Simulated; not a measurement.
**CH6CuOP (Cu(PH3)(OMe)): density, localisation and related maps**

Input

```
crystal:
  periodic: [false, false, false]
  atoms:
    - {symbol: Cu, position_ang: [0.021622, -0.485879, 0.245827]}
    - {symbol: P, position_ang: [0.052575, -0.626224, 2.388455]}
    - {symbol: H, position_ang: [1.000799, 0.141356, 3.115332]}
    - {symbol: H, position_ang: [0.291993, -1.875439, 3.020908]}
    - {symbol: H, position_ang: [-1.098448, -0.253331, 3.132513]}
    - {symbol: O, position_ang: [0.001928, -0.444544, -1.535071]}
    - {symbol: C, position_ang: [-0.054298, 0.633758, -2.378418]}
    - {symbol: H, position_ang: [-0.977078, 1.253229, -2.273847]}
    - {symbol: H, position_ang: [-0.036380, 0.309288, -3.442843]}
    - {symbol: H, position_ang: [0.797287, 1.347786, -2.272856]}
basis:
  gaussian: {orbitals: def2-TZVP, initial_orbitals: start.molden}
hamiltonian: {xc: pbe0, dispersion: d4}
scf: {omitted_lower_state_checks: [starts]}
output: {orbitals: {seedname: orbitals}}
```

Command:

```sh
dft run in.yaml --threads 4 --pin off --events-out ev --progress --plain --max-ram 3916MiB
```

Geometry: PBE0-D4/def2-SVP.

Method: RKS PBE0-D4/def2-TZVP.

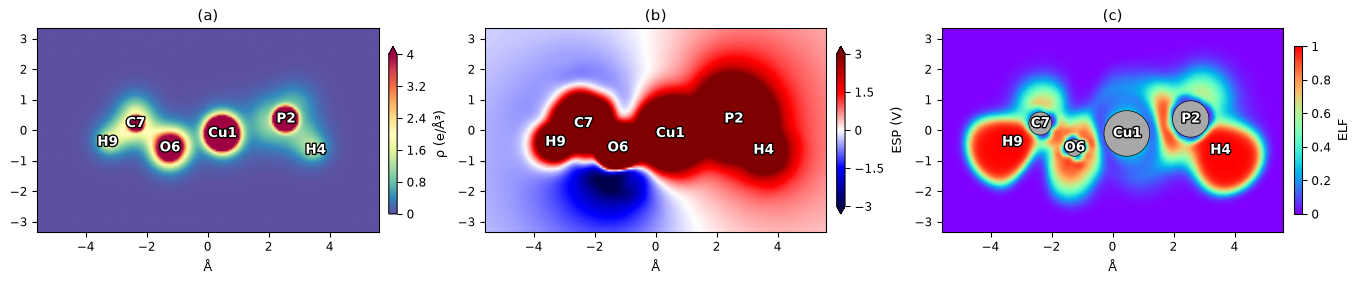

Figure 1. (a) total electron density; (b) electrostatic potential; (c) electron localisation function on the plane of atoms Cu1, O6 and C7. Grey discs cover the atomic cores in the ELF map.

**Read the bonding off the picture.**

Atoms in the plane: Cu, P, H, O and C.
C–O (1.37 Å): the density is about 2.2 e/Å³ at the midpoint, with its minimum of 1.9 e/Å³ about 0.5 Å from C; the ELF peaks at about 0.85 between the atoms (a shared but strongly polarised pair).
Cu–O (1.78 Å): the density is about 0.86 e/Å³ at the midpoint; the ELF peaks at about 0.85 in the valence shell of O, 0.6 Å from its nucleus, and is about 0.20 at the midpoint.
Cu–P (2.15 Å): ρ is about 0.68 e/Å³ halfway; the ELF peaks at about 0.85 between the atoms.
C–H (1.11 Å): ρ at the midpoint is about 2 e/Å³; the ELF climbs to about 1 towards the hydrogen, as it does in any bond to H; an ordinary covalent bond to hydrogen.
P–H (1.42 Å): the density is about 1.1 e/Å³ at the midpoint; the ELF climbs to about 1 towards the hydrogen.
In this plane, outside the dense part of the molecule, the potential is most negative (−3.3 V) near O6.

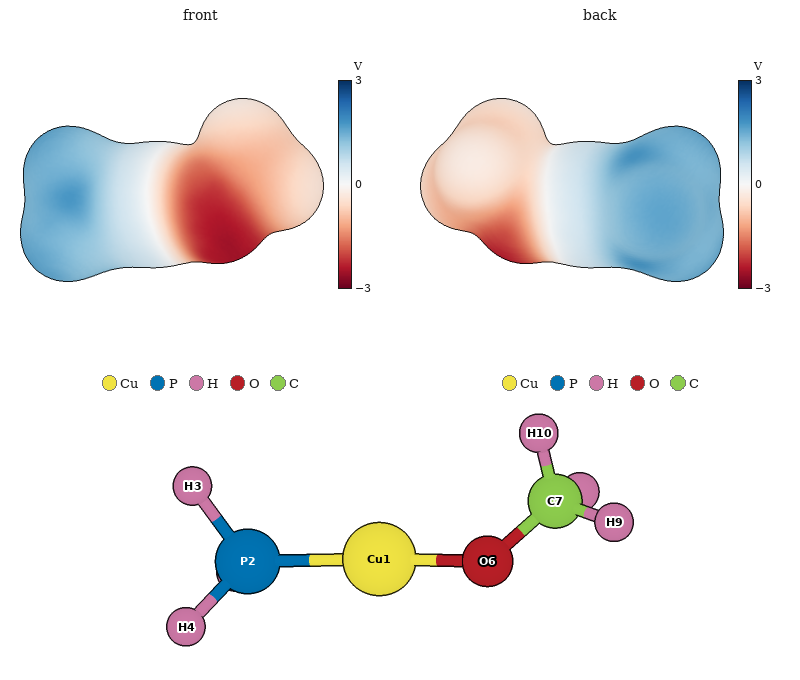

Figure 2. The electrostatic potential painted on the density surface at 0.002 e/bohr³, seen from the front and from behind; red is negative and blue positive. The bare structure is drawn below in the same view.

**Describe the electrostatic potential map.**

The most negative region (about −2.5 V) lies over O6, the most positive (about +1.7 V) over P2. O6 is a likely acceptor of a hydrogen bond.

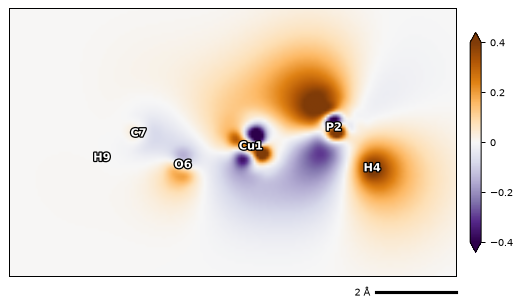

Figure 3. The LUMO on the plane of atoms Cu1, O6 and C7 (values in Å⁻³ᐟ²; the overall sign is arbitrary).

**Where does this orbital lie, and at what energy?**

Its weight (Hirshfeld) is mainly on P2 (about 45 %), Cu1 (about 20 %), H4 (about 15 %) and H3 (about 5 %). Its energy is −0.72 eV.

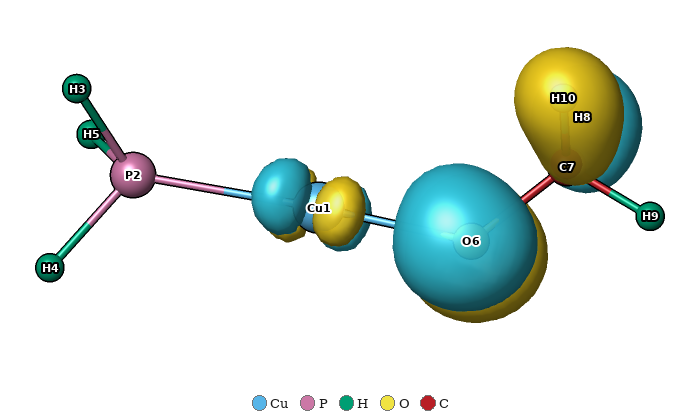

Figure 4. One frontier orbital at ±0.15 Å⁻³ᐟ² (yellow and cyan are the two phases), seen across its widest extent.

**Which orbital is it: HOMO or LUMO?**

The HOMO, at −5.70 eV. Its weight (Hirshfeld) is mainly on O6 (about 60 %), Cu1 (about 15 %), C7 (about 10 %), H8 (about 5 %) and H10 (about 5 %).

Cost: the PBE0-D4/def2-TZVP single point behind this (10 atoms in its input) needed 6 s of wall time on 4 threads of AMD EPYC 7571. The host was shared, and the program was a development build.
